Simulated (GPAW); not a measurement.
## GaS (GaSe-type monolayer): changed settings of a GW run in GPAW

What do changed inputs do to GW on GaS (GaSe-type monolayer)?

Main program and level: GPAW 26.7.0; LDA and many-body steps on it, plane waves.

### Step 1. Set-up

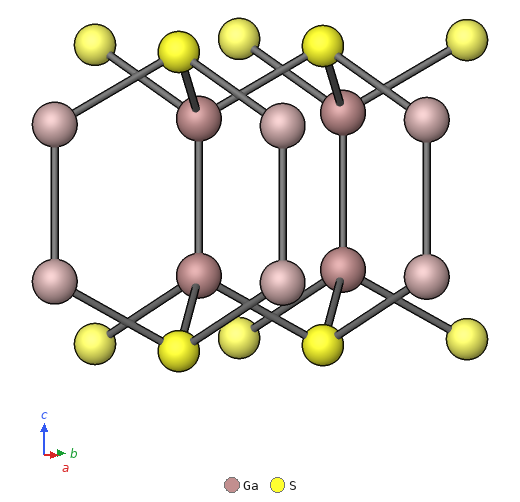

The cell as given, from the side, with the c axis up (gallium pink, sulfur yellow). 1×2×1 cells are drawn. Some periodic images of atoms are drawn too.

The cell holds 4 atoms: 2 Ga and 2 S. Cell: a = 3.550 Å, b = 3.550 Å, c = 15.300 Å, α = 90.0°, β = 90.0°, γ = 120.0°. Vacuum lies along c.

As a file:

```cif
data_structure
_symmetry_space_group_name_H-M 'P 1'
_symmetry_Int_Tables_number 1
_cell_length_a 3.5497
_cell_length_b 3.5497
_cell_length_c 15.3000
_cell_angle_alpha 90.000
_cell_angle_beta 90.000
_cell_angle_gamma 120.000
_cell_volume 166.96
loop_
_atom_site_label
_atom_site_type_symbol
_atom_site_fract_x
_atom_site_fract_y
_atom_site_fract_z
_atom_site_occupancy
Ga1 Ga 0.33333 0.66667 0.57908 1
Ga2 Ga 0.33333 0.66667 0.42092 1
S3 S 0.66667 0.33333 0.65060 1
S4 S 0.66667 0.33333 0.34940 1
```

The structure was relaxed with LDA. The runs that relaxed it are not among those shown.

### Step 2. Base

This step: GPAW 26.7.0; G0W0 on LDA, plane waves, PAW.

G0W0 replaces the xc potential by the self-energy, built once from these orbitals. Only a window of levels is corrected, while the sums run over the empty bands that the input names.

Input file run.py:

```python
import json
import numpy as np
from gpaw.mpi import world
from gpaw.response.g0w0 import G0W0

gw = G0W0('full.gpw',
    filename='gw',
    kpts=[0, 2, 9],
    bands=(7, 11),
    ecut=24,
    nbands=44,
    truncation='2D',
    integrate_gamma='sphere',
    q0_correction=True,
    frequencies={'type': 'nonlinear', 'domega0': 0.15, 'omega2': 15.0},
    eta=0.1,
    nblocksmax=True)
gw.calculate()
res = {mode: {k: v for k, v in r.items() if k != 'sigma_eskwn'}
       for mode, r in gw.all_results.items()}

if world.rank == 0:
    with open('result.json', 'w') as f:
        json.dump(res, f, default=lambda x: x.tolist())
```

Launch:

```bash
$ mpirun -n 16 gpaw python run.py
```

Numbers of over 12 decimals in the logs are rounded to 6 here.

Log:

```text
Using integrator: PointIntegrator
NonLinearFrequencyDescriptor(from 0.000 to 34.623 eV, 119 points)
Nonperiodic BCs:  [False False  True]
Using integrator: PointIntegrator
NonLinearFrequencyDescriptor(from 0.000 to 34.623 eV, 119 points)
Nonperiodic BCs:  [False False  True]
Applying analytical 2D correction to W:
    Evaluating Gamma point contribution to W on a 19x19x1 grid
  ___  _ _ _
 |   || | | |
 | | || | | |
 |__ ||_____|
 |___|

BZ k-points: Symmetries present (total): 12

  [... matrices ...]
81 k-points: 9 x 9 x 1 Monkhorst-Pack grid
12 k-points in the irreducible part of the Brillouin zone
       k-points in crystal coordinates                weights
   0:     0.00000000    0.00000000    0.00000000          1/81
   1:     0.11111111    0.00000000    0.00000000          6/81
   2:     0.22222222   -0.11111111    0.00000000          6/81
   3:     0.22222222    0.00000000    0.00000000          6/81
   4:     0.33333333   -0.11111111    0.00000000         12/81
   5:     0.33333333    0.00000000    0.00000000          6/81
   6:     0.33333333    0.33333333    0.00000000          2/81
   7:     0.44444444   -0.22222222    0.00000000          6/81
   8:     0.44444444   -0.11111111    0.00000000         12/81
   9:     0.44444444    0.00000000    0.00000000          6/81
          ...
  11:     0.44444444    0.44444444    0.00000000          6/81

Distributing spins, k-points and bands (1 x 3 x 4) over 4 processes
Number of blocks: 4

Quasi particle states:
k-points (IBZ indices): [0, 2, 9]
Band range: (7, 11)
  [... matrices ...]
Computational parameters:
Plane wave cut-off: 24 eV
Number of bands: 44
Coulomb cutoff: 2D
Broadening: 0.1 eV

fxc modes: GW
Kernel: RPA
Using full-frequency real axis integration
Summing all q:

Calculating screened Coulomb potential
2D Coulomb truncation
NonLinearFrequencyDescriptor(from 0.000 to 34.623 eV, 119 points)
Removing empty qpoint cache files...

Calculating chi0 body with:
    Ground state adapter containing:
    Number of spins: 1
    Number of kpoints: 81
    Number of irreducible kpoints: 12
    Number of completely occupied states: 9
    Number of partially occupied states: 9
    Occupied states memory: 3.337097 M / cpu

    Linear response parametrization:
    q_c: [0.0, 0.0, 0.0]
    Number of frequency points: 119
    Planewave cutoff: 24.0
    Number of bands: 44
    Number of planewaves: 55
    Broadening (eta): 0.1
    comm.size: 16
    kncomm.size: 4
    blockcomm.size: 4

    Memory estimate of potentially large arrays:
        chi0_wGG: 1.373196 M / cpu
Integrating chi0 body.

Symmetries of q_c:
    Direct symmetries (Uq -> q): 12
    Indirect symmetries (TUq -> q): 12
In total 24 allowed symmetries.

  [... matrices ...]
12 groups of equivalent kpoints. 85.185185% reduction.

Integral kind: spectral function
Integrating chi0 head and wings.

Symmetries of q_c:
    Direct symmetries (Uq -> q): 12
    Indirect symmetries (TUq -> q): 12
In total 24 allowed symmetries.

  [... matrices ...]
12 groups of equivalent kpoints. 85.185185% reduction.

Integral kind: spectral function wings

Calculating chi0 body with:
    Ground state adapter containing:
    Number of spins: 1
    Number of kpoints: 81
    Number of irreducible kpoints: 12
    Number of completely occupied states: 9
    Number of partially occupied states: 9
    Occupied states memory: 3.337097 M / cpu

[... the further q-points ...]

Results:
f:      Occupation numbers
eps:     KS-eigenvalues [eV]
vxc:     KS vxc [eV]
exx:     Exact exchange [eV]
sigma:   Self-energies [eV]
dsigma:  Self-energy derivatives
Z:       Renormalization factors
qp:      QP-energies [eV]

k-point 0 (0): (0.000, 0.000, 0.000)                GW
band       f     eps     vxc     exx   sigma  dsigma       Z      qp
                                                                   GW
   7   1.000  -1.994 -16.375 -18.674   2.372  -0.291   0.775  -1.937
   8   1.000  -1.482 -13.927 -16.030   1.933  -0.291   0.775  -1.614
   9   0.000   1.358 -14.815 -10.133  -2.320  -0.244   0.804   3.258
  10   0.000   2.369 -13.956  -8.952  -2.591  -0.246   0.803   4.306

k-point 1 (2): (0.222, -0.111, 0.000)                GW
band       f     eps     vxc     exx   sigma  dsigma       Z      qp
                                                                   GW
   7   1.000  -2.610 -15.753 -18.247   2.473  -0.304   0.767  -2.626
   8   1.000  -1.348 -14.389 -16.448   1.987  -0.282   0.780  -1.405
[...]
k-point 2 (9): (0.444, 0.000, 0.000)                GW
band       f     eps     vxc     exx   sigma  dsigma       Z      qp
                                                                   GW
[...]
8   1.000  -2.452 -13.722 -15.892   2.066  -0.297   0.771  -2.532
   9   0.000   1.146 -12.270  -8.146  -2.344  -0.250   0.800   2.570
  10   0.000   1.507 -14.226  -9.497  -2.283  -0.252   0.799   3.461
```

It took 29 s on 16 MPI ranks of AMD EPYC 7R43, shared host; peak memory 4.4 GiB; 7.6 min of CPU time.

This step gave:

```yaml
g0w0_gap_on_the_points_computed: 3.975 eV
least_direct_g0w0_gap_on_the_computed_points: 4.872 eV
z_at_the_valence_top: 0.7801
z_at_the_conduction_bottom: 0.8002
starting_gap_on_the_mesh: 2.494 eV
k_of_the_valence_top: 0.2222, -0.1111, 0
k_of_the_conduction_bottom: 0.4444, 0, 0
```

The gap on the mesh goes from 2.49 eV to 3.97 eV, a correction of +1.48 eV.

### Step 3. Bands and relbands together

Edit run.py of step 2 so:

```diff
@@ -9,4 +9,4 @@
     bands=(7, 11),
-    ecut=24,
-    nbands=44,
+    ecut=32,
+    nbands=68,
     truncation='2D',
@@ -16,3 +16,4 @@
     eta=0.1,
-    nblocksmax=True)
+    nblocksmax=True,
+    relbands=(-1, 1))
 gw.calculate()
```

Launch:

```bash
$ mpirun -n 16 gpaw python run.py
```

Log:

```text
Using integrator: PointIntegrator
NonLinearFrequencyDescriptor(from 0.000 to 42.251 eV, 131 points)
Nonperiodic BCs:  [False False  True]
Using integrator: PointIntegrator
NonLinearFrequencyDescriptor(from 0.000 to 42.251 eV, 131 points)
Nonperiodic BCs:  [False False  True]

--- the script ended with ---
ValueError: Use bands or relbands!
```

Wall time 15 s (16 MPI ranks); peak memory 2.9 GiB.

The run stopped with an error after 15 s.

The program's words: ValueError: Use bands or relbands!

The fault put into this input: bands and relbands together.

### Step 4. The runs together

Times are wall times on 16 MPI ranks of AMD EPYC 7R43, shared host, good to a factor of about two.

| run | mesh | bands | screening cutoff (eV) | DFT gap (eV) | gap on the mesh (eV) | direct (eV) | time |
| --- | --- | --- | --- | --- | --- | --- | --- |
| base | 9×9×1 | 44 | 24 | 2.494 | 3.975 | 4.872 | 29 s |

### Step 5. Outcome

| Quantity | Value |
| --- | --- |
| base | 3.975 eV |
| known limits | not at the basis limit; no spin-orbit coupling |

In words: Bands and cutoff are finite, so the gap is not at the basis limit. The miss can reach some tenths of an eV and take either sign; the mesh is an error of its own. These stock PAW sets were not made for GW; the filled d or f shell of Ga lies in the frozen core, which bears on start and correction. In the G0W0 run levels were corrected at 3 k points alone, so a gap called «on the mesh» is the least over those, and an edge elsewhere would be missed. Mesh or cutoff lie under what a gap needs, so these runs test behaviour and cost; their gaps are not to be quoted. The many-body steps are scalar-relativistic: spin-orbit coupling is not in them.

[Paths, hosts, dates, memory and timing lines, banners, echoed tables and standing remarks are left out of the program output.]

[Logs are printed without paths, hosts, clocks, repeated set-up lines and the standing remarks that a program may print on its own settings, such as how far it seeks lower states.]

[Runs of the session that timed out or met a known fault of the program may be left out.]

[Hosts, paths, dates, database ids (printed as entryN), source tags and the programs' standing remarks are cut or masked in the printed files.]
